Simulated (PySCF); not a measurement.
Run report: C2HF3, single-point calculation

- system: C2HF3, multiplicity 3
- method: RPA (PBE)/def2-SVPD, UKS (PySCF 2.14.0)

The geometry is that of the parent species in another charge or spin state. The geometry comes from this level: PBE0-D4/def2-TZVP.

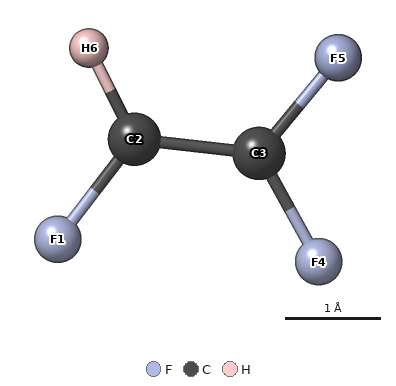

**Figure 1.** The structure as given in the input (ball-and-stick view, seen on its broad side; atoms are numbered from 1 in the order of the input). Bond lengths as drawn: C–C 1.32 Å, C–F 1.31 to 1.33 Å and C–H 1.08 Å.

### The input (run.py)
```python
from pyscf import gto, dft
from pyscf.gw.urpa import URPA

mol = gto.M(
    atom=[
    ('F', (-0.886000, -0.775600, 1.311900)),
    ('C', (-0.353300, 0.181600, 0.553600)),
    ('C', (0.342700, -0.121300, -0.526600)),
    ('F', (0.577800, -1.334100, -0.955300)),
    ('F', (0.885500, 0.787000, -1.303100)),
    ('H', (-0.524600, 1.198400, 0.873400)),
],
    verbose=3,
    max_memory=1860,
    basis='def2-svpd',
    spin=2,
)

mf = dft.UKS(mol)
mf.xc = 'pbe'
mf.grids.level = 5
mf.conv_tol = 1e-10
mf.kernel()
if not mf.converged:
    mf = mf.newton().run(mf.mo_coeff, mf.mo_occ)

rpa = URPA(mf, frozen=5)
rpa.kernel()
e_exx = mf.to_hf().energy_tot(mf.make_rdm1())
energy = e_exx + rpa.e_corr
print(f'total energy: {energy:.8f} hartree')
```

Launch command:
```bash
OMP_NUM_THREADS=1 python run.py
```

### What the program printed
```
WARN: HOMO -0.024402106478113 >= LUMO -0.254402976007499

WARN: HOMO -0.0762227768123322 >= LUMO -0.19873652595482

WARN: HOMO -0.0519054865485269 >= LUMO -0.190278164469398

WARN: HOMO -0.0617451988895934 >= LUMO -0.197666617544711

WARN: HOMO -0.0610040567940247 >= LUMO -0.195573415081568

WARN: HOMO -0.0604926532371874 >= LUMO -0.193600389757016

WARN: HOMO -0.0609954470211727 >= LUMO -0.193924787983002

WARN: HOMO -0.0609938811105422 >= LUMO -0.193877372082049

WARN: HOMO -0.0609901403204458 >= LUMO -0.193831499591405

WARN: HOMO -0.061003803932659 >= LUMO -0.19384015821808

WARN: HOMO -0.0609996098055547 >= LUMO -0.193837089157104

WARN: HOMO -0.0610012523090595 >= LUMO -0.193839086809122

WARN: HOMO -0.0610006863729589 >= LUMO -0.193838649093915

converged SCF energy = -375.489586788697  <S^2> = 2.0047466  2S+1 = 3.0031627
E(URPA) = -375.321585481444  E_corr = -1.21868876960808  E_hf = -374.102896711836
total energy: -375.31662912 hartree
```

### Summary

```json
{"quantity": "outcome", "value": "converged"}
{"quantity": "total energy", "value": "−375.316629 hartree"}
{"quantity": "SCF energy", "value": "−375.489587 hartree"}
{"quantity": "correlation energy", "value": "−1.218689 hartree"}
{"quantity": "basis functions", "value": "117"}
{"quantity": "⟨S²⟩", "value": "2.005"}
{"quantity": "hardware", "value": "1 thread of Arm Neoverse V2, 24 GiB of memory available, shared host"}
{"quantity": "wall time", "value": "46 s"}
{"quantity": "peak memory", "value": "0.66 GiB"}
```
